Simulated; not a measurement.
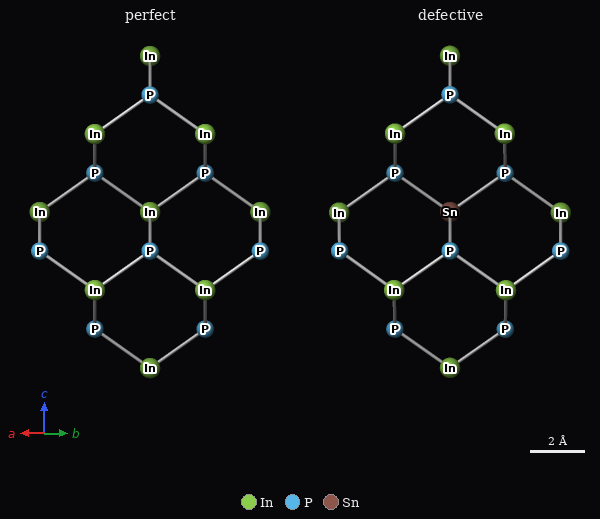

Left: perfect InP. Right: the same region with one point defect, after relaxing the atoms in a supercell of 64 sites. The picture is a ball-and-stick view of the atoms within 6.0 Å of one point, in a slice 5.0 Å thick across the line of sight, seen along [110].

Theory: DFT, PBEsol, PAW, plane waves. (plane-wave cutoff 420 eV; k-point mesh 1 × 1 × 1; mesh shifted by (0.25, 0.25, 0.25); no spin polarisation) Fermi-Dirac smearing of 0.01 eV. A uniform background neutralises the charged cell. The axes drawn are those of the host's conventional cell.

**Which defect is it?**

An indium atom is replaced by tin.

The charge state of the cell is +1.

**What does the relaxation do around it?**

In the host the In atom has 4 P at 2.55 Å; the Sn atom ends with 4 P at 2.54 Å. Of the host's atoms, an indium atom moves furthest from its site, by 0.03 Å.

Limits of the set-up: the cell is charged, on a uniform background, and energies carry no finite-size correction.

The PBEsol relaxation behind this (64 atoms in its input) needed 7.4 s of wall time on one NVIDIA GB300 GPU, with 8 threads of Arm Neoverse V2. The machine was shared, and the program was a development build.
